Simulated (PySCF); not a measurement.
# CH₆B₂O: spin-spin couplings at several levels of theory

How much do the spin-spin couplings of CH₆B₂O (`BOBC`) depend on the level of theory, and what does each level cost?

Programs: PySCF 2.14.0, with density-fitted response routines of our own. Each step states its level of theory. These are calculated values for one molecule in the gas phase, unless marked as measured. Atoms are numbered from 0 throughout.

## (1) Starting geometry

10 atoms, charge 0, multiplicity 1; geometry from: GFN2-xTB. The atoms were then displaced at random by about 0.01 Å, so the start is not that level's minimum.

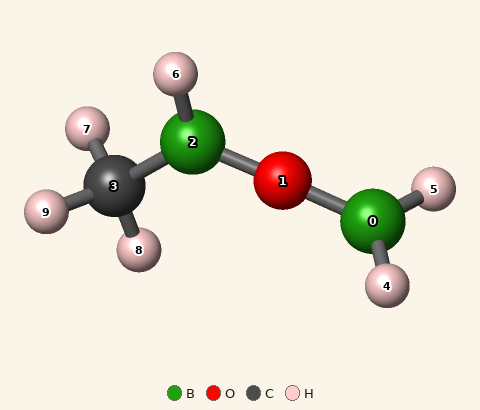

As it starts; boron green, oxygen red, carbon dark grey, hydrogen pink, atoms numbered.

## (2) Relaxing the molecule at PBE0-D3(BJ)/def2-SVP

The job: settings as JSON, then the geometry in Å.

```
{"job": {"xc": "PBE0", "basis": "def2-SVP", "d3": "d3bj", "grid": 1, "shake": 0.01, "kind": "geom"}, "charge": 0, "multiplicity": 1}
B      2.042720    -0.360650     0.215770
O      0.886740     0.190340    -0.138190
B     -0.276610     0.695940    -0.485700
C     -1.565230    -0.152540    -0.353350
H      2.398230    -0.228260     1.313700
H      2.658700    -0.914990    -0.592420
H     -0.281010     1.805070    -0.886120
H     -2.070980    -0.246820    -1.322230
H     -1.428140    -1.149080     0.060110
H     -2.313980     0.340060     0.314550
```

The run is started by

```
$ OMP_NUM_THREADS=1 python probes_run.py task.json out
```

One launch serves the whole session: the jobs run in the order shown.

Log:

```text
step   0  E = -166.37934373  max force = 0.023782
step   1  E = -166.38380154  max force = 0.005117
step   2  E = -166.38382081  max force = 0.002155
step   3  E = -166.38389062  max force = 0.000750
step   4  E = -166.38390333  max force = 0.000200
optimisation converged
```

Wall time 11 s (1 thread of Arm Neoverse V1, shared host); peak memory 0.33 GiB.

Relaxation path:

```csv
step,energy from step 0 (eV),largest force component (eV/Å)
0,0.0000,1.2229
1,-0.1213,0.2631
2,-0.1218,0.1108
3,-0.1237,0.0386
4,-0.1241,0.0103
```

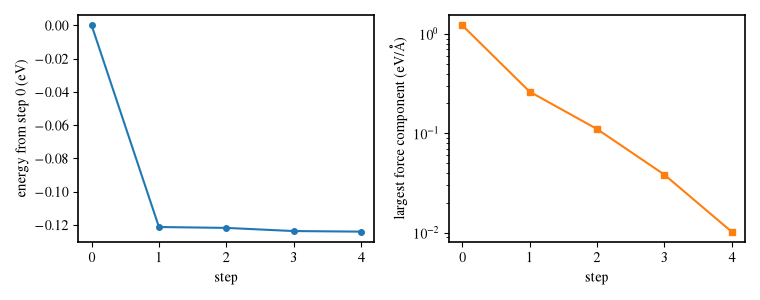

Energy and force, step by step.

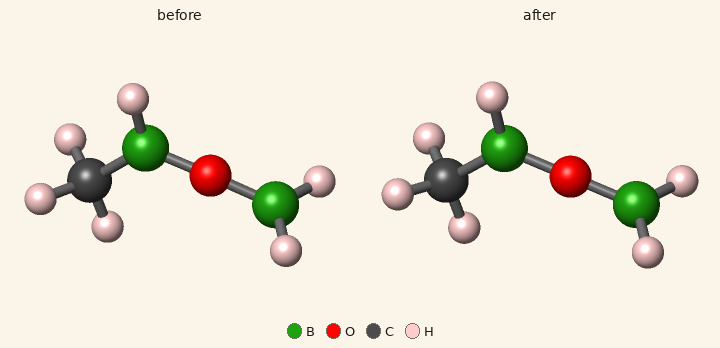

Before and after, at one scale.

Distances of close pairs at the start and the end, largest changes first:

```csv
bond,before (Å),after (Å),change (Å)
B0–H5,1.158,1.211,+0.053
B0–H4,1.162,1.211,+0.049
B2–H6,1.179,1.214,+0.035
O1–B2,1.315,1.342,+0.027
B2–C3,1.549,1.565,+0.016
C3–H9,1.118,1.103,-0.014
C3–H8,1.088,1.099,+0.012
C3–H7,1.097,1.104,+0.007
```

The final coordinates are the input of the step that follows.

```csv
at the end point,value
"rotational constants (GHz, main isotopes)","29.904, 4.138, 3.846"
dipole moment (D),0.83
```

## (3) Spin-spin couplings: LDA/pcJ-1

The job: settings as JSON, then the geometry in Å.

```
{"job": {"kind": "j", "xc": "LDA", "basis": "pcJ-1"}, "charge": 0, "multiplicity": 1}
B      2.231594    -0.387610     0.237608
O      1.056999     0.134421    -0.108633
B     -0.130028     0.651699    -0.462469
C     -1.452259    -0.174274    -0.328057
H      2.614438    -0.251345     1.378302
H      2.874815    -0.982529    -0.598334
H     -0.120371     1.787523    -0.890443
H     -1.922209    -0.280524    -1.321134
H     -1.313819    -1.173830     0.108237
H     -2.180576     0.387229     0.281577
```

Level: LDA/pcJ-1 indirect spin-spin coupling, non-relativistic, gas phase.

Log:

```text
coarse grid: 8064 points
cycle   1  E = -165.0386900856  dE =  1.298e-01  |g| = 7.729e-01  |ddm| = 2.366e+00
cycle   2  E = -164.4751996243  dE =  5.635e-01  |g| = 1.815e+00  |ddm| = 1.512e+00
cycle   3  E = -165.1402187160  dE = -6.650e-01  |g| = 3.010e-01  |ddm| = 1.151e+00
cycle   4  E = -165.1581476636  dE = -1.793e-02  |g| = 9.375e-02  |ddm| = 2.265e-01
cycle   5  E = -165.1600748779  dE = -1.927e-03  |g| = 2.196e-02  |ddm| = 7.710e-02
cycle   6  E = -165.1602109785  dE = -1.361e-04  |g| = 7.977e-03  |ddm| = 2.510e-02
cycle   7  E = -165.1602279125  dE = -1.693e-05  |g| = 1.751e-03  |ddm| = 7.208e-03
cycle   8  E = -165.1602287617  dE = -8.492e-07  |g| = 3.510e-04  |ddm| = 1.949e-03
final grid: 77064 points
cycle   9  E = -165.2056589665  dE = -1.237e-04  |g| = 5.126e-03  |ddm| = 1.446e-02
cycle  10  E = -165.2056513993  dE =  7.567e-06  |g| = 7.460e-03  |ddm| = 7.415e-03
cycle  11  E = -165.2056622424  dE = -1.084e-05  |g| = 2.133e-03  |ddm| = 5.339e-03
cycle  12  E = -165.2056626814  dE = -4.391e-07  |g| = 1.305e-03  |ddm| = 1.560e-03
cycle  13  E = -165.2056630232  dE = -3.418e-07  |g| = 9.046e-05  |ddm| = 7.527e-04
cycle  14  E = -165.2056630256  dE = -2.375e-09  |g| = 2.045e-05  |ddm| = 9.521e-05
cycle  15  E = -165.2056630257  dE = -1.143e-10  |g| = 5.311e-06  |ddm| = 2.054e-05
converged SCF energy = -165.2056630257

Indirect spin-spin couplings (Hz)
  i      j    bonds     total        FC       PSO       DSO        SD
  0 B    1 O    1    -15.599   -22.242     7.283    -0.083    -0.557
  0 B    2 B    2      4.233     4.679    -0.113    -0.380     0.046
  0 B    3 C    3      0.167     0.201     0.053    -0.103     0.016
  0 B    4 H    1    122.724   122.716    -1.114     0.643     0.479
  0 B    5 H    1    122.979   122.973    -1.116     0.643     0.479
  0 B    6 H    3      0.689     0.755     0.517    -0.610     0.026
  0 B    7 H    4     -0.336    -0.271     0.369    -0.426    -0.008
  0 B    9 H    4     -0.295    -0.234     0.383    -0.437    -0.007
  1 O    2 B    1    -15.596   -21.393     6.432    -0.111    -0.523
  1 O    3 C    2     -1.009    -1.701     0.682     0.010         -
  1 O    4 H    2     -4.559    -5.618     0.913     0.147         -
  1 O    5 H    2     -4.478    -5.535     0.909     0.148         -
  1 O    6 H    2     -7.605    -8.504     0.787     0.112         -
  1 O    7 H    3     -2.137    -2.276    -0.025     0.164         -
  1 O    8 H    3     -4.044    -4.234     0.208    -0.019         -
  1 O    9 H    3     -2.610    -2.761    -0.022     0.173         -
  2 B    3 C    1     42.301    43.865    -2.029     0.196     0.269
  2 B    4 H    3      0.573     0.646     0.477    -0.570     0.021
  2 B    5 H    3      0.541     0.613     0.474    -0.567     0.022
  2 B    6 H    1    117.875   117.755    -1.200     0.891     0.428
  2 B    7 H    2     -3.010    -2.983    -0.000    -0.182     0.155
  2 B    8 H    2     -4.817    -4.486    -0.048    -0.311     0.028
  2 B    9 H    2     -3.005    -2.921    -0.038    -0.186     0.140
  3 C    4 H    4     -0.978    -0.934     0.149    -0.193         -
  3 C    5 H    4     -0.972    -0.928     0.149    -0.193         -
  3 C    6 H    2     13.550    13.782    -0.013    -0.219         -
  3 C    7 H    1     93.959    91.521     1.936     0.501         -
  3 C    8 H    1    100.653    98.487     1.646     0.520         -
  3 C    9 H    1     94.698    92.286     1.912     0.499         -
  4 H    5 H    2     12.117    12.129     2.014    -2.026         -
  4 H    6 H    4     -2.320    -2.184     0.975    -1.111         -
  4 H    7 H    5      1.124     1.233     0.971    -1.080         -
  4 H    9 H    5      1.734     1.825     0.606    -0.698         -
  5 H    6 H    4     -2.328    -2.192     0.965    -1.101         -
  5 H    7 H    5      1.857     1.948     0.565    -0.655         -
  5 H    9 H    5      0.953     1.061     0.980    -1.088         -
  6 H    7 H    3      0.084     0.166     0.584    -0.667         -
  6 H    8 H    3      6.960     7.110     2.077    -2.226         -
  6 H    9 H    3      0.482     0.566     0.513    -0.597         -
  7 H    8 H    2     -8.343    -8.486     2.922    -2.780         -
  7 H    9 H    2    -13.424   -13.591     2.716    -2.548         -
  8 H    9 H    2     -7.798    -7.936     2.941    -2.802         -
```

It took 10 s on 1 thread of Arm Neoverse V1, shared host; peak memory 0.5 GiB.

Couplings of 1 Hz or more, nine at most for each number of bonds, with means over like pairs (isotopes 11B, 13C, 1H, 17O):

```csv
pair,bonds,J (Hz),Fermi contact (Hz)
B0–H4,1,122.9,122.8
B2–H6,1,117.9,117.8
C3–H7,1,96.4,94.1
B2–C3,1,42.3,43.9
B0–O1,1,-15.6,-22.2
O1–B2,1,-15.6,-21.4
C3–H6,2,13.6,13.8
H4–H5,2,12.1,12.1
H7–H8,2,-9.9,-10.0
O1–H6,2,-7.6,-8.5
O1–H4,2,-4.5,-5.6
B0–B2,2,4.2,4.7
B2–H7,2,-3.6,-3.5
O1–C3,2,-1.0,-1.7
O1–H7,3,-2.9,-3.1
H6–H7,3,2.5,2.6
H4–H6,4,-2.3,-2.2
```

The spin-dipole term was solved for some atoms only; pairs without it lack that part.

The response was solved for the nuclei of B, C, H alone, so couplings that need other nuclei can be missing.

Quadrupole couplings from the field gradients of the same density:

```csv
atom,isotope,eQq/h (MHz),η
O1,17O,-4.508,0.24
B0,11B,3.857,0.55
B2,11B,3.705,0.63
```

## (4) J couplings: PBE/pcJ-1

The job, as its differences from that of step 3:

```diff
@@ -1,2 +1,2 @@
-{"job": {"kind": "j", "xc": "LDA", "basis": "pcJ-1"}, "charge": 0, "multiplicity": 1}
+{"job": {"kind": "j", "xc": "PBE", "basis": "pcJ-1"}, "charge": 0, "multiplicity": 1}
 B      2.231594    -0.387610     0.237608
```

Method: PBE/pcJ-1 indirect spin-spin coupling, non-relativistic, gas phase.

Log:

```text
coarse grid: 8064 points
cycle   1  E = -166.3253671954  dE =  1.434e-01  |g| = 7.561e-01  |ddm| = 2.372e+00
cycle   2  E = -165.8034956998  dE =  5.219e-01  |g| = 1.753e+00  |ddm| = 1.493e+00
cycle   3  E = -166.4234074750  dE = -6.199e-01  |g| = 2.847e-01  |ddm| = 1.132e+00
cycle   4  E = -166.4398105566  dE = -1.640e-02  |g| = 8.307e-02  |ddm| = 2.158e-01
cycle   5  E = -166.4413762185  dE = -1.566e-03  |g| = 1.921e-02  |ddm| = 7.110e-02
cycle   6  E = -166.4414782157  dE = -1.020e-04  |g| = 7.405e-03  |ddm| = 2.208e-02
cycle   7  E = -166.4414929414  dE = -1.473e-05  |g| = 1.435e-03  |ddm| = 6.484e-03
cycle   8  E = -166.4414934977  dE = -5.563e-07  |g| = 3.040e-04  |ddm| = 1.628e-03
final grid: 77064 points
cycle   9  E = -166.4849246258  dE = -1.253e-04  |g| = 1.401e-02  |ddm| = 1.873e-02
cycle  10  E = -166.4848093323  dE =  1.153e-04  |g| = 2.847e-02  |ddm| = 2.185e-02
cycle  11  E = -166.4849587571  dE = -1.494e-04  |g| = 4.131e-03  |ddm| = 1.560e-02
cycle  12  E = -166.4849623317  dE = -3.575e-06  |g| = 8.117e-04  |ddm| = 3.410e-03
cycle  13  E = -166.4849624660  dE = -1.343e-07  |g| = 2.848e-04  |ddm| = 7.616e-04
cycle  14  E = -166.4849624908  dE = -2.486e-08  |g| = 3.499e-05  |ddm| = 2.897e-04
cycle  15  E = -166.4849624911  dE = -2.858e-10  |g| = 1.509e-05  |ddm| = 4.234e-05
converged SCF energy = -166.4849624911

Indirect spin-spin couplings (Hz)
  i      j    bonds     total        FC       PSO       DSO        SD
  0 B    1 O    1    -20.195   -26.287     6.838    -0.084    -0.663
  0 B    2 B    2      4.548     4.930    -0.047    -0.380     0.045
  0 B    3 C    3      0.840     0.872     0.057    -0.103     0.014
  0 B    4 H    1    147.536   147.428    -1.080     0.637     0.551
  0 B    5 H    1    147.780   147.674    -1.082     0.637     0.552
  0 B    6 H    3      2.505     2.559     0.528    -0.610     0.028
  0 B    7 H    4     -0.399    -0.338     0.373    -0.426    -0.008
  0 B    9 H    4     -0.338    -0.281     0.386    -0.437    -0.007
  1 O    2 B    1    -19.740   -25.168     6.136    -0.111    -0.597
  1 O    3 C    2     -1.813    -2.441     0.618     0.010         -
  1 O    4 H    2     -5.202    -6.228     0.879     0.147         -
  1 O    5 H    2     -5.107    -6.130     0.875     0.147         -
  1 O    6 H    2     -8.105    -8.989     0.772     0.112         -
  1 O    7 H    3     -2.746    -2.879    -0.031     0.164         -
  1 O    8 H    3     -3.947    -4.124     0.196    -0.018         -
  1 O    9 H    3     -3.210    -3.354    -0.028     0.173         -
  2 B    3 C    1     54.127    55.507    -1.867     0.195     0.292
  2 B    4 H    3      2.150     2.215     0.484    -0.571     0.022
  2 B    5 H    3      2.114     2.178     0.481    -0.567     0.023
  2 B    6 H    1    141.784   141.598    -1.191     0.884     0.494
  2 B    7 H    2     -3.941    -3.949     0.013    -0.183     0.178
  2 B    8 H    2     -6.807    -6.512    -0.021    -0.312     0.038
  2 B    9 H    2     -3.986    -3.940    -0.021    -0.187     0.162
  3 C    4 H    4     -1.240    -1.199     0.151    -0.193         -
  3 C    5 H    4     -1.234    -1.193     0.151    -0.192         -
  3 C    6 H    2     15.116    15.337    -0.002    -0.219         -
  3 C    7 H    1    111.564   109.247     1.820     0.497         -
  3 C    8 H    1    120.177   118.115     1.546     0.516         -
  3 C    9 H    1    112.442   110.149     1.798     0.495         -
  4 H    5 H    2     15.002    15.019     2.015    -2.032         -
  4 H    6 H    4     -3.229    -3.095     0.977    -1.112         -
  4 H    7 H    5      1.079     1.185     0.974    -1.080         -
  4 H    9 H    5      1.751     1.840     0.608    -0.698         -
  5 H    6 H    4     -3.239    -3.105     0.968    -1.102         -
  5 H    7 H    5      1.872     1.961     0.566    -0.655         -
  5 H    9 H    5      0.909     1.015     0.983    -1.089         -
  6 H    7 H    3      0.047     0.127     0.588    -0.668         -
  6 H    8 H    3      8.441     8.585     2.083    -2.228         -
  6 H    9 H    3      0.464     0.546     0.517    -0.599         -
  7 H    8 H    2    -12.169   -12.315     2.932    -2.787         -
  7 H    9 H    2    -18.414   -18.583     2.723    -2.554         -
  8 H    9 H    2    -11.536   -11.678     2.951    -2.809         -
```

Wall time 13 s (1 thread of Arm Neoverse V1, shared host); peak memory 0.43 GiB.

Key values: J(B0,H4) 147.7 Hz, J(B2,H6) 141.8 Hz, J(C3,H7) 114.7 Hz (means over like pairs).

## (5) Spin-spin couplings: KT2/pcJ-1

The job, as its differences from that of step 4:

```diff
@@ -1,2 +1,2 @@
-{"job": {"kind": "j", "xc": "PBE", "basis": "pcJ-1"}, "charge": 0, "multiplicity": 1}
+{"job": {"kind": "j", "xc": "KT2", "basis": "pcJ-1"}, "charge": 0, "multiplicity": 1}
 B      2.231594    -0.387610     0.237608
```

With the program's defaults for keys left out, this is: KT2/pcJ-1 indirect spin-spin coupling, non-relativistic, gas phase.

Log:

```text
coarse grid: 8064 points
cycle   1  E = -169.3539268720  dE =  1.672e-01  |g| = 7.980e-01  |ddm| = 2.355e+00
cycle   2  E = -168.7588979594  dE =  5.950e-01  |g| = 1.832e+00  |ddm| = 1.542e+00
cycle   3  E = -169.4641290627  dE = -7.052e-01  |g| = 2.586e-01  |ddm| = 1.196e+00
cycle   4  E = -169.4780112938  dE = -1.388e-02  |g| = 8.908e-02  |ddm| = 2.222e-01
cycle   5  E = -169.4798840382  dE = -1.873e-03  |g| = 1.682e-02  |ddm| = 7.519e-02
cycle   6  E = -169.4799554700  dE = -7.143e-05  |g| = 7.227e-03  |ddm| = 1.980e-02
cycle   7  E = -169.4799697920  dE = -1.432e-05  |g| = 1.367e-03  |ddm| = 6.738e-03
cycle   8  E = -169.4799702689  dE = -4.769e-07  |g| = 4.549e-04  |ddm| = 1.773e-03
final grid: 77064 points
cycle   9  E = -169.5183833116  dE = -5.272e-04  |g| = 1.351e-02  |ddm| = 2.731e-02
cycle  10  E = -169.5183577288  dE =  2.558e-05  |g| = 1.478e-02  |ddm| = 1.715e-02
cycle  11  E = -169.5183973529  dE = -3.962e-05  |g| = 6.416e-03  |ddm| = 1.359e-02
cycle  12  E = -169.5184041300  dE = -6.777e-06  |g| = 2.221e-03  |ddm| = 3.975e-03
cycle  13  E = -169.5184052302  dE = -1.100e-06  |g| = 2.783e-04  |ddm| = 1.493e-03
cycle  14  E = -169.5184052533  dE = -2.301e-08  |g| = 5.549e-05  |ddm| = 3.262e-04
cycle  15  E = -169.5184052540  dE = -7.749e-10  |g| = 1.905e-05  |ddm| = 5.892e-05
converged SCF energy = -169.5184052540

Indirect spin-spin couplings (Hz)
  i      j    bonds     total        FC       PSO       DSO        SD
  0 B    1 O    1    -10.369   -15.937     6.307    -0.084    -0.655
  0 B    2 B    2      2.331     2.661    -0.000    -0.381     0.051
  0 B    3 C    3      0.261     0.297     0.059    -0.103     0.008
  0 B    4 H    1    156.285   156.233    -1.024     0.622     0.455
  0 B    5 H    1    156.553   156.502    -1.026     0.622     0.455
  0 B    6 H    3      1.239     1.297     0.530    -0.612     0.024
  0 B    7 H    4     -0.438    -0.378     0.374    -0.426    -0.008
  0 B    9 H    4     -0.382    -0.325     0.388    -0.438    -0.007
  1 O    2 B    1     -9.851   -14.843     5.693    -0.112    -0.590
  1 O    3 C    2     -0.839    -1.451     0.602     0.010         -
  1 O    4 H    2     -5.846    -6.832     0.838     0.148         -
  1 O    5 H    2     -5.717    -6.701     0.835     0.148         -
  1 O    6 H    2     -9.397   -10.252     0.742     0.113         -
  1 O    7 H    3     -3.048    -3.177    -0.035     0.164         -
  1 O    8 H    3     -4.117    -4.287     0.188    -0.018         -
  1 O    9 H    3     -3.614    -3.755    -0.032     0.173         -
  2 B    3 C    1     44.161    45.356    -1.695     0.195     0.305
  2 B    4 H    3      1.087     1.154     0.486    -0.573     0.019
  2 B    5 H    3      1.036     1.103     0.483    -0.569     0.020
  2 B    6 H    1    149.374   149.248    -1.146     0.870     0.403
  2 B    7 H    2     -4.767    -4.773     0.026    -0.186     0.166
  2 B    8 H    2     -7.884    -7.619     0.010    -0.314     0.039
  2 B    9 H    2     -4.717    -4.672    -0.005    -0.190     0.151
  3 C    4 H    4     -1.464    -1.423     0.152    -0.193         -
  3 C    5 H    4     -1.457    -1.416     0.153    -0.193         -
  3 C    6 H    2     19.044    19.254     0.010    -0.221         -
  3 C    7 H    1    116.504   114.301     1.720     0.483         -
  3 C    8 H    1    125.727   123.762     1.464     0.501         -
  3 C    9 H    1    117.506   115.326     1.699     0.481         -
  4 H    5 H    2     21.428    21.449     2.031    -2.051         -
  4 H    6 H    4     -4.200    -4.064     0.981    -1.117         -
  4 H    7 H    5      1.253     1.361     0.976    -1.083         -
  4 H    9 H    5      2.248     2.339     0.610    -0.701         -
  5 H    6 H    4     -4.218    -4.082     0.971    -1.107         -
  5 H    7 H    5      2.393     2.483     0.568    -0.658         -
  5 H    9 H    5      1.042     1.149     0.985    -1.092         -
  6 H    7 H    3     -0.861    -0.778     0.593    -0.676         -
  6 H    8 H    3     10.728    10.872     2.091    -2.235         -
  6 H    9 H    3     -0.354    -0.270     0.522    -0.607         -
  7 H    8 H    2    -16.649   -16.785     2.951    -2.814         -
  7 H    9 H    2    -24.715   -24.876     2.743    -2.582         -
  8 H    9 H    2    -15.854   -15.986     2.969    -2.836         -
```

Run time: 13 s. Hardware: 1 thread of Arm Neoverse V1, shared host; peak memory 0.43 GiB.

Key values: J(B0,H4) 156.4 Hz, J(B2,H6) 149.4 Hz, J(C3,H7) 119.9 Hz (means over like pairs).

(Part 1 of 3 ends here.)
